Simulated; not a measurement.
**C₄F: single-point calculation**

The run: single-point calculation of C₄F (slab, 10 atoms in the cell). Method and program: DFT PBE+D3(BJ), scalar-relativistic, plane waves, PAW, no spin polarisation.

Figures and captions count atoms from 1; the log counts them from 0 in places.

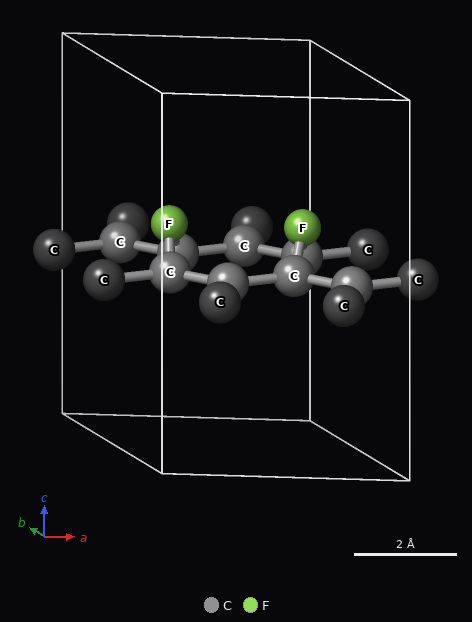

The structure (ball-and-stick view of the cell of the calculation, with the vacuum cut short, seen slightly off an axis; neighbours outside the cell are drawn fainter).

**Input**
```yaml
crystal:
  lattice:
    - [4.9314379192, 0.0, 0.0]
    - [-2.4657189596, 4.2707505152, 0.0]
    - [0.0, 0.0, 18.0]
  atoms:
    - { symbol: C, position: [0.1666666667, 0.3333333333, 0.2222222222] }
    - { symbol: C, position: [0.1666666667, 0.8333333333, 0.2222222222] }
    - { symbol: C, position: [0.6666666667, 0.3333333333, 0.2222222222] }
    - { symbol: C, position: [0.6666666667, 0.8333333333, 0.2222222222] }
    - { symbol: C, position: [0.3333333333, 0.1666666667, 0.2222222222] }
    - { symbol: C, position: [0.3333333333, 0.6666666667, 0.2222222222] }
    - { symbol: C, position: [0.8333333333, 0.1666666667, 0.2222222222] }
    - { symbol: C, position: [0.8333333333, 0.6666666667, 0.2222222222] }
    - { symbol: F, position: [0.2311129083, 0.5, 0.2666666667] }
    - { symbol: F, position: [0.7688870917, 0.5, 0.2666666667] }
basis:
  ecutwfc: 420
kpoints:
  mp_grid: { grid: [6, 6, 1] }
hamiltonian:
  xc: pbe
  dispersion: d3bj
scf:
  occupations: { method: gaussian, width: 0.1 }
output:
  forces: true
  eigenvalues: true
efield:
  axis: 3
  dipole_correction: true
  ramp_width: 0.04
```

Machine: 1 thread of Arm Neoverse V1, 24 GiB of memory available, shared host.

Run as:
```bash
dft run input.yaml --threads 1 --pin off --max-ram 3072MiB --backend cpu --events-out ev --progress --plain --runs-dir out
```

**The program's output**
```
Engine: dft, aarch64-unknown-linux-gnu
Pseudopotentials: kind: paw
Pseudopotential: C, paw, valence charge 4, recommended cutoff 420 eV (normal), C.paw
Pseudopotential: F, paw, valence charge 7, recommended cutoff 420 eV (normal), F.paw
Functional definition: PBE
  parameter kappa = 0.804
  parameter beta = 0.06672455060314922
  exchange = pbe_x(kappa = kappa, mu = beta*pi^2/3)
  correlation = pbe_c(beta = beta)
Crystal: 10 atoms, lattice volume = 379.097 Å³
Basis set: ecut = 420 eV, 7375 PW (Γ), exchange–correlation on 72×72×250 points (8 copies of the dense FFT grid, shifted against one another)
Bands: 33, of which v1, the nominal top of the filled ones, is band 23 counted from 1 (22 counted from 0)
Symmetry: 4 space group operations
Space group: Cmm2 (ITA 35), of the structure as read, at distance tolerance 7.2e-5 Å
k-points: 13 of 36
Non-local potential: C, projectors of the file, l = 0: 2, l = 1: 2, l = 2: 1
Non-local potential: F, projectors of the file, l = 0: 2, l = 1: 2, l = 2: 1
PAW form: soft (Blöchl's): semilocal exchange-correlation on the pseudo side does not see the compensation charge
PAW one-centre angular grid: C, 110 points (default); XC on 64 Gauss nodes
PAW one-centre angular grid: F, 110 points (default); XC on 64 Gauss nodes
Initial density: superposition of atomic densities (neutral atoms: chi_scale 0, normalization atom), corrected by the library's trained network
Initial wavefunctions: pseudopotential atomic-orbital guess
Functional: x = pbe(κ = 0.804, μ = 0.2195149727645171), c = pbe(β = 0.06672455060314922)
SCF iter   1: F=—  HF=-3589.224529 eV  |F-HF|=—  |Δ(HF+E_count)|=         —  Δρ=1.35e-2  dr2=6.27e-1  ethr=1.77e-3  p=-0.027 e·Å  D=-1.29e-2 V/Å  ΔV_dip=0.23 eV  dr2_dipole=7.33e-2  V_vac-E_F(+/−)=2.89/2.66 eV  ⟨swp⟩=10.2  Hψ=2841  notcnv=0  defer=18
efield: sawtooth ramp at fractional position 0.7244 (placed from the atoms, in the widest stretch of the axis that holds none; the zero of the levels goes with the place), width 0.0400; the density the first Hamiltonian is built on has a dipole p = -0.027 e·Å; the dipole correction subtracts the counter field D = -1.29e-2 V/Å, which shifts the + side's vacuum level by +0.23 eV against the − side's; the planar-averaged density in the ramp window peaks in size at 6.1e-5 e/Å³
preconditioner: auto → LDOS  [insulator: Δε(μ)=0.133 eV  Ē_g=16.431 eV  σ=0.100 eV  W_gap=0.51  n_scr=52 (ndim 8)  ℏωp=12.4 eV  f_vac=0.745  D(μ)=1.88/eV (n_scr^D=4)  ε∞_Penn≈1.6  β→1.0]
SCF iter   2: F=—  HF=-3589.100005 eV  |F-HF|=—  |Δ(HF+E_count)|=   1.25e-1  Δρ=3.50e-3  dr2=3.50e-2  ethr=1.36e-3  p=0.089 e·Å  D=4.24e-2 V/Å  ΔV_dip=-0.76 eV  dr2_dipole=1.56e-3  V_vac-E_F(+/−)=2.26/3.03 eV  ⟨swp⟩=5.0  Hψ=1083  notcnv=0  defer=46
SCF iter   3: F=—  HF=-3589.121806 eV  |F-HF|=—  |Δ(HF+E_count)|=   2.18e-2  Δρ=1.46e-3  dr2=1.09e-2  ethr=7.62e-5  p=0.107 e·Å  D=5.09e-2 V/Å  ΔV_dip=-0.92 eV  dr2_dipole=1.76e-3  V_vac-E_F(+/−)=2.06/2.98 eV  ⟨swp⟩=2.7  Hψ=771  notcnv=0  defer=46
SCF iter   4: F=—  HF=-3589.119948 eV  |F-HF|=—  |Δ(HF+E_count)|=   1.86e-3  Δρ=4.69e-4  dr2=5.38e-4  ethr=2.38e-5  p=0.128 e·Å  D=6.11e-2 V/Å  ΔV_dip=-1.10 eV  dr2_dipole=9.64e-6  V_vac-E_F(+/−)=1.92/3.02 eV  ⟨swp⟩=2.4  Hψ=811  notcnv=0  defer=48
SCF iter   5: F=—  HF=-3589.120132 eV  |F-HF|=—  |Δ(HF+E_count)|=   1.85e-4  Δρ=9.21e-5  dr2=2.37e-5  ethr=1.17e-6  p=0.132 e·Å  D=6.28e-2 V/Å  ΔV_dip=-1.13 eV  dr2_dipole=4.70e-7  V_vac-E_F(+/−)=1.88/3.01 eV  ⟨swp⟩=2.2  Hψ=746  notcnv=0  defer=48
SCF iter   6: F=—  HF=-3589.119944 eV  |F-HF|=—  |Δ(HF+E_count)|=   1.88e-4  Δρ=2.71e-5  dr2=2.97e-6  ethr=5.16e-8  p=0.132 e·Å  D=6.29e-2 V/Å  ΔV_dip=-1.13 eV  dr2_dipole=2.29e-8  V_vac-E_F(+/−)=1.88/3.01 eV  ⟨swp⟩=2.2  Hψ=760  notcnv=0  defer=49
SCF iter   7: F=—  HF=-3589.119949 eV  |F-HF|=—  |Δ(HF+E_count)|=   4.27e-6  Δρ=9.43e-6  dr2=2.29e-7  ethr=6.46e-9  p=0.132 e·Å  D=6.29e-2 V/Å  ΔV_dip=-1.13 eV  dr2_dipole=3.10e-9  V_vac-E_F(+/−)=1.88/3.01 eV  ⟨swp⟩=2.2  Hψ=658  notcnv=0  defer=49
SCF iter   8: F=-3589.119949 eV  HF=-3589.119949 eV  |F-HF|=1.80e-7  |Δ(HF+E_count)|=   5.42e-7  Δρ=2.40e-6  dr2=2.23e-8  ethr=2.17e-10  p=0.132 e·Å  D=6.29e-2 V/Å  ΔV_dip=-1.13 eV  dr2_dipole=4.79e-11  V_vac-E_F(+/−)=1.88/3.01 eV  ⟨swp⟩=20.5  Hψ=3200  notcnv=0
SCF 1 converged in 8 iterations: F = -3589.119949 eV  dr2 = 2.23e-8
  greatest PAW one-centre occupation: 0.967 electrons in one spin orbital (limit 2), on the F atom at site 9 (counted from 0), in its partial waves of l = 0
```

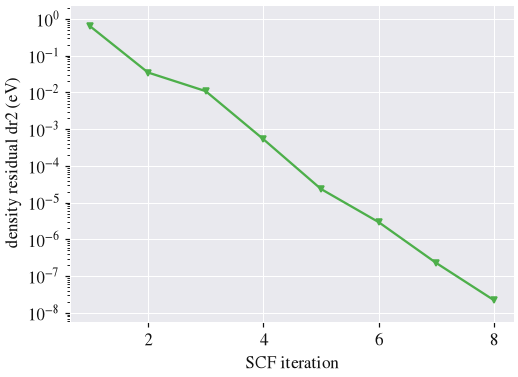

Convergence of the self-consistent field: density residual dr2 against the SCF iteration. The residual falls at every step.

```
SCF converged after 8 iterations
Free energy (F): -3589.119949 eV
Harris-Foulkes:  -3589.119949 eV  (|F-HF|=1.80e-7)
Internal energy: -3589.107114 eV  (E = F + TS)
E sigma→0 (E₀):  -3589.113532 eV
Entropy (-TS):   -0.012835 eV (-1.284 meV/atom)
Fermi energy:    0.243691 eV
Dipole field:    D = 0.062886 V/Å  (p = 0.131748 e·Å, saw-weighted, corrected)
Work function:   Φ+ = 1.8806 eV   Φ− = 3.0124 eV
Levels:          The Fermi level and band energies are counted from a zero that moves with the ramp; work functions are not
--- Per-component energies (eV) ---
  E_band       = -687.817556
  E_kinetic    = 1227.520979
  E_local      = -23975.079561  (includes V_loc(G=0)·N_el)
  E_nonlocal   = 390.218601
  E_hartree    = 11284.023839
  E_xc         = -554.009270
  E_vxc        = -694.243499  (∫ρ·V_xc dr)
  E_paw        = -1211.246710  (= ΣΔE_a)
  E_vpaw       = -204.753810  (= ΣTr[D̂ρ^β])
  E_aug_tail   = 0.004592  (compensation charges beyond the density's cutoff)
  E_efield     = 0.004143  (sawtooth field / dipole correction)
  E_vefield    = 0.461067  (∫n·V_field dr)
  E_ewald      = 9250.208065
  E_disp       = -0.751792  (pairwise vdW)
  E_smearing   = -0.012835  (= −TS)
  E_closure    = 0.000000  (closes the sum)
  Σ components = -3589.119949   (vs F -3589.119949, Δ=0.00e0)
--- Forces (eV/Å), atoms counted from 1 ---
  atom   1  C      1.91845050   -23.62606362   -23.88442294
  atom   2  C      0.00000000     5.27253416    -3.15385994
  atom   3  C     -1.91845050   -23.62606362   -23.88442294
  atom   4  C      0.00000000     3.10625666    -1.33820925
  atom   5  C      0.00000000    -3.10625666    -1.33820925
  atom   6  C      1.91845050    23.62606362   -23.88442294
  atom   7  C      0.00000000    -5.27253416    -3.15385994
  atom   8  C     -1.91845050    23.62606362   -23.88442294
  atom   9  F     -2.66462331     0.00000000    52.26074672
  atom  10  F      2.66462331     0.00000000    52.26074672
  max |Σ_I F_I| component: 3.37e-4 eV/Å
--- Band table (eV; the first three rows and the last of 13) ---
  k-point 0: bands = ["-41.6033", "-41.1738", "-23.1432", "-22.3531", "-21.0147", "-20.0893", "-19.2967", "-19.2146", "-17.0756", "-15.7977", "-13.6537", "-13.2946", "-12.2770", "-11.1799", "-10.0645", "-8.4327", "-7.2518", "-6.5285", "-5.8318", "-5.7811", "-3.6299", "-2.7269", "-1.4453", "0.7601", "1.1636", "1.9068", "2.4961", "2.6458", "3.8576", "4.1172", "4.6012", "5.9127", "6.0577"]
  k-point 1: bands = ["-41.6026", "-41.1743", "-23.2556", "-22.3174", "-21.0665", "-20.0487", "-19.2980", "-18.9217", "-17.0611", "-15.5129", "-14.2402", "-13.8551", "-11.6606", "-11.0496", "-10.2625", "-8.2335", "-7.0387", "-6.7269", "-6.4652", "-5.1155", "-3.9789", "-3.5973", "-0.5017", "0.9390", "1.4166", "2.3490", "2.7019", "2.8828", "4.0701", "4.2158", "4.7933", "5.8263", "6.1245"]
  k-point 2: bands = ["-41.6013", "-41.1751", "-23.4518", "-22.2436", "-21.1639", "-20.0036", "-19.3005", "-18.1511", "-17.0316", "-15.4941", "-14.5773", "-14.4859", "-12.0587", "-10.8967", "-9.4105", "-8.0594", "-7.1481", "-7.0098", "-6.8773", "-5.1338", "-4.6211", "-3.4515", "0.0405", "1.1341", "2.0049", "3.2901", "3.3935", "3.5792", "4.3557", "4.7016", "4.8448", "5.4752", "5.7927"]
  k-point 12: bands = ["-41.4755", "-41.3108", "-23.0580", "-22.6521", "-20.1656", "-19.7941", "-19.7678", "-19.2209", "-16.9871", "-16.8513", "-14.1794", "-13.5034", "-10.3717", "-10.3052", "-9.1811", "-8.4444", "-8.3196", "-7.4685", "-6.9473", "-6.2973", "-4.7497", "-3.3256", "-0.4748", "0.8110", "2.5714", "3.8374", "4.0217", "4.1936", "4.8273", "5.1043", "5.3855", "5.4050", "5.6701"]
```

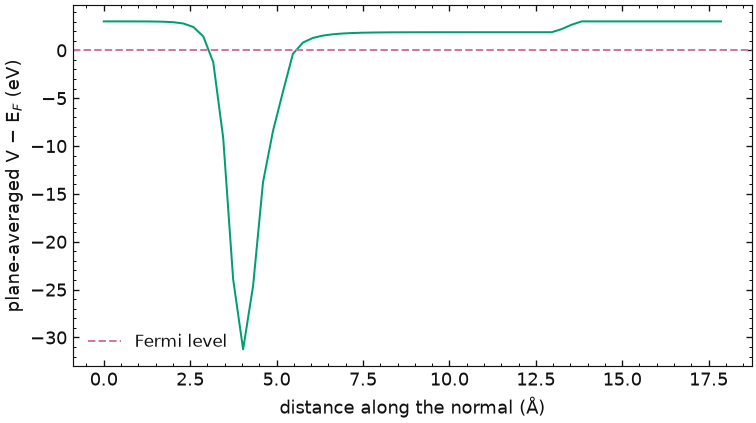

Plane average of the electrostatic potential energy of an electron across the cell, from the Fermi level. The vacuum level lies 1.88 eV above the Fermi level on the upper side and 3.01 eV on the lower.

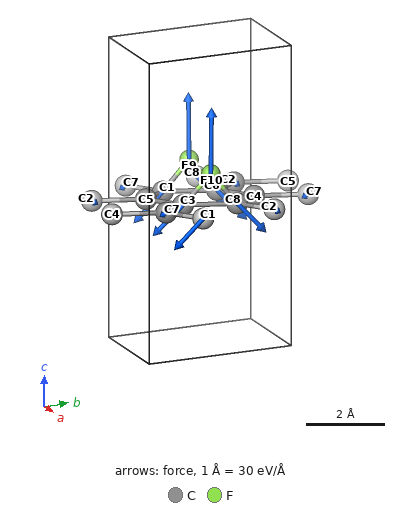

Forces on the atoms as blue arrows (ball-and-stick view of the cell of the calculation, with the vacuum cut short, seen slightly off an axis; neighbours outside the cell are drawn fainter; atoms are numbered from 1 in the order of the input); the smallest are left out. The largest act on F9, F10 (52.33 eV/Å); C1, C3, C6, C8 (33.65 eV/Å). The geometry is not a stationary point of this energy.

**Summary**

```csv
quantity,value
outcome,converged
electrons treated,46
free energy,−3589.1199 eV
"work function, top face",1.88 eV
"work function, bottom face",3.01 eV
Fermi energy,0.244 eV
gap on the k-point mesh,none (metallic)
work function (upper face),1.88 eV
largest force (length of the vector),52.329 eV/Å
wall time,13 s
peak memory,0.48 GiB
```
